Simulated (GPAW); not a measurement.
## Property calculation, with input and output: CBF2N

- system: CBF2N, SMILES N#CB(F)F
- method: RPBE/plane waves, RKS, dispersion D3(BJ), scalar-relativistic datasets (GPAW 26.7.0)

The atoms were displaced at random from an optimised geometry.

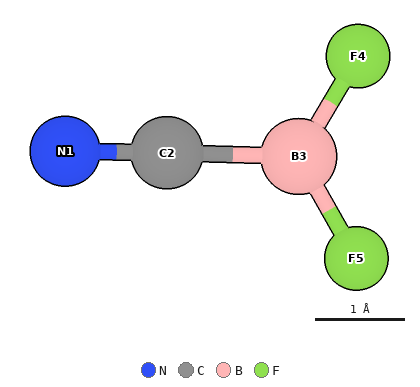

The structure (ball-and-stick view, seen at a tilt; atoms are numbered from 1 in the order of the input).

## The input (run.py)
```python
from ase.calculators.mixing import SumCalculator
from ase.io import read
from dftd3.ase import DFTD3
from gpaw import GPAW, PW
from gpaw.hybrids.eigenvalues import non_self_consistent_eigenvalues
from gpaw.hybrids.energy import non_self_consistent_energy

# Set up the molecule
molecule = read("cbf2n.xyz")
molecule.set_cell([11.0, 11.0, 11.0])
molecule.center()

# Calculator
calculator = GPAW(mode=PW(520), xc="RPBE", maxiter=120, txt="-")
molecule.calc = SumCalculator([DFTD3(method="RPBE", damping="d3bj"), calculator])

energy = molecule.get_potential_energy()
print(f"Energy = {energy:.5f} eV")
forces = molecule.get_forces()
print("Forces (eV/Ang)")
for symbol, f in zip(molecule.symbols, forces):
    print(f'{symbol:2} {f[0]:9.4f} {f[1]:9.4f} {f[2]:9.4f}')
homo, lumo = calculator.get_homo_lumo()
print(f"HOMO                    {homo:.3f} eV")
print(f"LUMO                    {lumo:.3f} eV")
print(f"Gap: {lumo - homo:.3f} eV")

# Hybrid on top of these orbitals
e_hybrid = non_self_consistent_energy(calculator, "HSE03").sum()
eig, vxc, vhyb = non_self_consistent_eigenvalues(calculator, "HSE03")
levels = (eig - vxc + vhyb)[:, 0]
print(f"Hybrid energy: {e_hybrid:.4f} eV")
print("Hybrid levels (eV):", levels.round(3))
```

## File cbf2n.xyz
```
5

N     -0.708811     1.809934     0.788457
C     -0.296240     0.812689     0.343343
B      0.197697    -0.498367    -0.202107
F      1.487241    -0.853969    -0.023728
F     -0.590379    -1.265315    -0.942120
```

Run on 1 thread of Arm Neoverse V1, 24 GiB of memory available, shared host.

Launch command:
```bash
python run.py
```

## What the program printed
```
__  _  _
 | _ |_)|_||  |
 |__||  | ||/\| - 26.7.0

units:  Angstrom and eV
cores:  1
OpenMP: False

Versions:
  Python: 3.12.14
  ASE:    3.29.0
  Numpy:  2.5.5
  Scipy:  1.18.1
  Libxc:  7.0.0

        _gpaw.cpython-312-aarch64-linux-gnu.so

Input parameters:
  mode=PW(ecut=520.0),
  maxiter=120,
  xc=XC(name='RPBE')

Diagonalizing LCAO Hamiltonian
Converting LCAO to pw mode
        .--------------------------.
       /|                          |
      / |                          |
     /  |                          |
    /   |                          |
   /    |                          |
  /     |                          |
 *      |                          |
 |      |       N                  |
 |      |                          |
 |      |        C                 |
 |      |        B  F              |
 |      |                          |
 |      |      F                   |
 |      .--------------------------.
 |     /                          /
 |    /                          /
 |   /                          /
 |  /                          /
 | /                          /
 |/                          /
 *--------------------------*

Atoms  # Å, Bohr magnetons
|   | symbol |        x |        y |        z |    initial magnetic moments |
|---|--------|----------|----------|----------|-----------------------------|
| 0 |      N | 4.401974 | 7.037624 | 6.365289 | ( 0.0000,  0.0000,  0.0000) |
| 1 |      C | 4.814545 | 6.040379 | 5.920174 | ( 0.0000,  0.0000,  0.0000) |
| 2 |      B | 5.308482 | 4.729323 | 5.374725 | ( 0.0000,  0.0000,  0.0000) |
| 3 |      F | 6.598026 | 4.373721 | 5.553103 | ( 0.0000,  0.0000,  0.0000) |
| 4 |      F | 4.520406 | 3.962375 | 4.634711 | ( 0.0000,  0.0000,  0.0000) |

Unit cell  # Å
| periodic |         x |         y |         z |   lengths |    angles |
|----------|-----------|-----------|-----------|-----------|-----------|
|       no | 11.000000 |  0.000000 |  0.000000 | 11.000000 | 90.000000 |
|       no |  0.000000 | 11.000000 |  0.000000 | 11.000000 | 90.000000 |
|       no |  0.000000 |  0.000000 | 11.000000 | 11.000000 | 90.000000 |

Number of symmetries: 1
Symmetry operations  # r_c * U_cc + t_c -> r_c
|   | kind |            matrix            |
|---|------|------------------------------|
| 0 |  E   |  1, 0, 0,  0, 1, 0,  0, 0, 1 |

BZ-sampling:
  Number of BZ points: 1
  Number of IBZ points: 1

  Monkhorst-Pack size: [1, 1, 1]
  Monkhorst-Pack shift: [0, 0, 0]

K-points  # in reciprocal-cell coordinates
|   |                                coordinates |     weight |
|---|--------------------------------------------|------------|
| 0 | (  0.00000000,   0.00000000,   0.00000000) | 1.00000000 |

Plane wave coefficients: 17913
Cutoff: 520.0 eV

Spin-components: 1 (collinear spins)
Bands:           20
Projectors:      25
Spin-degeneracy: 2
Datatype:        float64

  Storage: CPU
  Wave functions: 5_732_160 bytes (5_732_160 per core)
  Projectors: 9_744_672 bytes (9_744_672 per core)

Parallelization:
  kpt:    1
  domain: 1
  band:   1

Density:
  Valence electrons: 26.0
  Components: 1
  Grid points: [60 60 60]
  Charge: 0.0  # |e|

Potential:
  Grid points: [60 60 60]

species:
  N:
    name:    Nitrogen
    Z:       7.0
    valence: 5
    core:    2
    charge:  0.0  # [|e|]
    file:    N.RPBE.gz
    compensation charges:
      type: gauss
      rc: 0.18  # [Å]
      lmax: 2
    cutoffs:
      filter: 1.11  # [Å]
      core: 0.96  # [Å]
    projectors
    | kind |    occ | energy [eV] | rcut [Å] |
    |------|--------|-------------|----------|
    |   2s |  2.000 |     -18.658 |    0.603 |
    |   2p |  3.000 |      -7.050 |    0.529 |
    |    s |        |       8.553 |    0.603 |
    |    p |        |      20.161 |    0.529 |
    |    d |        |       0.000 |    0.577 |

    Using partial waves for N as LCAO basis

  C:
    name:    Carbon
    Z:       6.0
    valence: 4
    core:    2
    charge:  0.0  # [|e|]
    file:    C.RPBE.gz
    compensation charges:
      type: gauss
      rc: 0.20  # [Å]
      lmax: 2
    cutoffs:
      filter: 1.14  # [Å]
      core: 1.14  # [Å]
    projectors
    | kind |    occ | energy [eV] | rcut [Å] |
    |------|--------|-------------|----------|
    |   2s |  2.000 |     -13.815 |    0.635 |
    |   2p |  2.000 |      -5.254 |    0.635 |
    |    s |        |      13.396 |    0.635 |
    |    p |        |      21.957 |    0.635 |
    |    d |        |       0.000 |    0.635 |

    Using partial waves for C as LCAO basis

  B:
    name:    Boron
    Z:       5.0
    valence: 3
    core:    2
    charge:  0.0  # [|e|]
    file:    B.RPBE.gz
    compensation charges:
      type: gauss
      rc: 0.20  # [Å]
      lmax: 2
    cutoffs:
      filter: 1.14  # [Å]
      core: 1.38  # [Å]
    projectors
    | kind |    occ | energy [eV] | rcut [Å] |
    |------|--------|-------------|----------|
    |   2s |  2.000 |      -9.489 |    0.635 |
    |   2p |  1.000 |      -3.587 |    0.635 |
    |    s |        |      17.723 |    0.635 |
    |    p |        |      23.625 |    0.635 |
    |    d |        |       0.000 |    0.635 |

    Using partial waves for B as LCAO basis

  F:
    name:    Fluorine
    Z:       9.0
    valence: 7
    core:    2
    charge:  0.0  # [|e|]
    file:    F.RPBE.gz
    compensation charges:
      type: gauss
      rc: 0.20  # [Å]
      lmax: 2
    cutoffs:
      filter: 1.14  # [Å]
      core: 0.74  # [Å]
    projectors
    | kind |    occ | energy [eV] | rcut [Å] |
    |------|--------|-------------|----------|
    |   2s |  2.000 |     -29.979 |    0.635 |
    |   2p |  5.000 |     -11.057 |    0.635 |
    |    s |        |      -2.768 |    0.635 |
    |    p |        |      16.154 |    0.635 |
    |    d |        |       0.000 |    0.635 |

    Using partial waves for F as LCAO basis

Reference energy: -8616.774332  # eV

eigensolver:
  PPCG
  Converge bands: occupied
  niter=2

density mixing:
  MSR1-Mixer
  Pratt-step length: 0.05
  Maximum mixing coefficient: 0.75
  Old densities: 10
  SVD Regularization: 0.005
  Good broyden scale: 1.0
  Trust region scale: 1.0
  Backstep threshold: 4.0
  History deletion threshold: 6.0
  Fourier metric: weight=20.0, sigma=0.015

occupation numbers:
  # Zero width

poisson solver:
  ecut: 4160.0  # eV

xc functional:
  name: RPBE with 2 nearest neighbor stencil

Initialization done in: 1.239 s

convergence criteria:
- Maximum [total energy] change in last 3 cyles: 0.0005 eV / valence electron
- Maximum integral of absolute [dens]ity change: 0.0001 electrons / valence electron
- Maximum integral of absolute [eigenst]ate change: 4e-08 eV^2 / valence electron
maximum number of iterations: 120

SCF iterations
|iter     |     time |      energy | eigst |  dens |
|---------|----------|-------------|-------|-------|
|iter:   1| 00:00:01 |  -34.509557 | +0.33 |       |
|iter:   2| 00:00:03 |  -34.115798 | -1.44 | -0.90 |
|iter:   3| 00:00:04 |  -32.355328 | -0.64 | -0.94 |
|iter:   4| 00:00:05 |  -32.365209 | -1.53 | -1.43 |
|iter:   5| 00:00:06 |  -32.273354 | -1.95 | -1.61 |
|iter:   6| 00:00:07 |  -32.271571 | -3.21 | -1.93 |
|iter:   7| 00:00:09 |  -32.271755c| -4.27 | -2.73 |
|iter:   8| 00:00:10 |  -32.271832c| -5.60 | -3.02 |
|iter:   9| 00:00:11 |  -32.271839c| -6.49 | -3.60 |
|iter:  10| 00:00:12 |  -32.271839c| -7.06 | -4.32c|
|iter:  11| 00:00:13 |  -32.271839c| -7.44c| -4.75c|

Converged in 11 steps
SCF loop duration: 12.591 s (1.145 s/step)
Energy contributions relative to reference atoms: (reference = -8616.774332)

Energy contributions:
  Kinetic:          34.288600
  Coulomb:         -38.213915
  Zero:              0.472329
  External:          0.000000
  Xc:              -28.818853
  Entropy:           0.000000
  Spinorbit:         0.000000
  ----------------------------
  Free energy:     -32.271839
  Extrapolated:    -32.271839

dipole moment: (0.083664, -0.291034, -0.108395)  # |e|*Ang

Fermi level: -6.049
Eigenvalues  # (at kpt = [0.000, 0.000, 0.000])
| band index |      eig [eV] | occ [0-2] |
|------------|---------------|-----------|
|          0 |       -31.636 |     2.000 |
|        ... |               |           |
|          5 |       -13.489 |     2.000 |
|          6 |       -12.342 |     2.000 |
|          7 |       -10.908 |     2.000 |
|          8 |       -10.870 |     2.000 |
|          9 |       -10.501 |     2.000 |
|         10 |        -9.172 |     2.000 |
|         11 |        -9.108 |     2.000 |
|         12 |        -8.913 |     2.000 |
|         13 |        -3.186 |     0.000 |
|         14 |        -1.346 |     0.000 |
|         15 |        -0.535 |     0.000 |
|         16 |         0.597 |     0.000 |
|         17 |         0.850 |     0.000 |
|         18 |         0.904 |     0.000 |
|         19 |         0.924 |     0.000 |

Gap: 5.727 eV
Transition (v -> c):
  (s=0, k=0, n=12, [0.00, 0.00, 0.00]) -> (s=0, k=0, n=13, [0.00, 0.00, 0.00])
No difference between direct/indirect transitions
vacuum-level: 0.360  # V
Energy = -32.68434 eV

Forces  # eV/Ang
|        x |        y |        z |
|----------|----------|----------|
| -0.04173 |  0.17659 |  0.05586 |  # N    0
| -0.48952 |  0.92092 |  0.57662 |  # C    1
|  1.32086 | -1.06226 | -0.69696 |  # B    2
| -0.69138 |  0.08882 |  0.01164 |  # F    3
| -0.09573 | -0.12727 |  0.05095 |  # F    4

Force computation time: 0.564  # s
Forces (eV/Ang)
N    -0.0162    0.1117    0.0278
C    -0.4683    0.8671    0.5531
B     1.2994   -1.0067   -0.6733
F    -0.7377    0.1136    0.0107
F    -0.0746   -0.0889    0.0799
HOMO                    -8.913 eV
LUMO                    -3.186 eV
Gap: 5.727 eV
IBZ(<points: 1, symmetries: 1>)
Occupied bands: 13
Transforming wave functions from IBZ to BZ: 0.005 seconds
Distributing wave functions and iFFT-ing to real space: 0.053 seconds
DFT energy: -32.2718392231148 eV
minus DFT-XC energy: 28.818853109308986 eV
Semi-local contribution: 197.199 eV (2.228 seconds)
Calculating EXX contributions: 1.833 seconds
Core-core contribution:           -144.109
Valence-core contribution:          -8.753
Valence-valence contribution:      -79.654
IBZ(<points: 1, symmetries: 1>)
Occupied bands: 13
Transforming wave functions from IBZ to BZ: 0.006 seconds
Distributing wave functions and iFFT-ing to real space: 0.054 seconds
Calculating eigenvalues:
  k-points: 1
  Bands: 0-19 (inclusive)
  Seconds: 0.805 (wave-function broadcasting: 0.022 seconds)
HSE06-eigenvalue shifts:
  min: -3.695 eV
  ave: -1.447 eV
  max: 0.391 eV
Hybrid energy: -38.7695 eV
Hybrid levels (eV): [[-35.331 -34.579 -25.963 -17.972 -16.29  -15.771 -14.508 -13.103 -13.069
  -12.775 -10.611 -10.822 -10.326  -2.927  -0.955  -0.382   0.742   0.996
    1.005   1.045]]
```

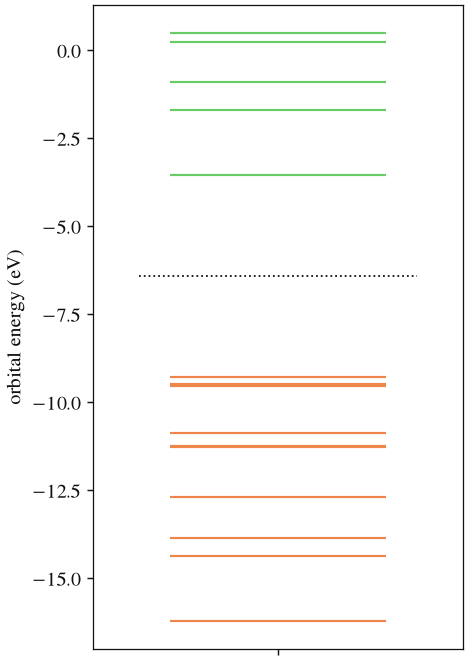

Orbital energies near the frontier; the dotted line parts filled from empty levels, and levels within 0.02 eV of each other stand side by side. Highest filled −9.27 eV, lowest empty −3.55 eV, 5.72 eV apart.

## Results in brief

- outcome: converged
- energy relative to the program's reference atoms: −32.6843 eV
- dispersion energy: −0.015159 hartree
- largest force: 1.776 eV/Å
- HOMO: −9.27 eV
- LUMO: −3.55 eV
- dipole moment: 1.54 D
- wall time: 23 s
- peak memory: 0.55 GiB
